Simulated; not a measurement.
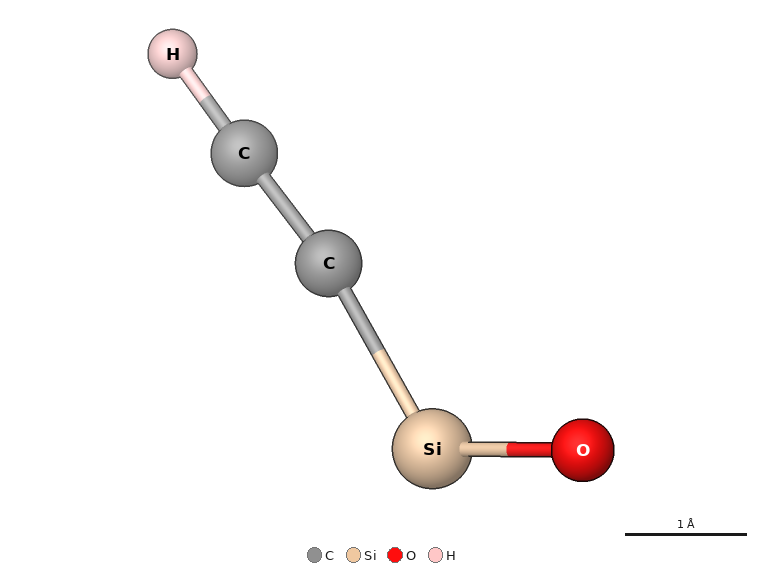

Depth is shown by fading: the farther an atom, the more it takes the colour of the background. Charge 0, doublet. The computed structure is the end point of a PBE-D4/def2-SVP optimisation. No frequency run is at hand to confirm it as a minimum. Masses are those of the most abundant isotopes; constants are for the rigid equilibrium geometry.

**Classify the rotor and give the rotational constants (cm⁻¹).**

An asymmetric top (Cs): A = 1.46, B = 0.107, C = 0.0997 cm⁻¹. Ray's parameter κ is −0.99, close to the prolate limit.

The run behind this (5 atoms in its input) took 20 s of wall time on 2 threads of Intel Xeon 6975P-C. The host was shared, so the time is rough. The program was a development build.
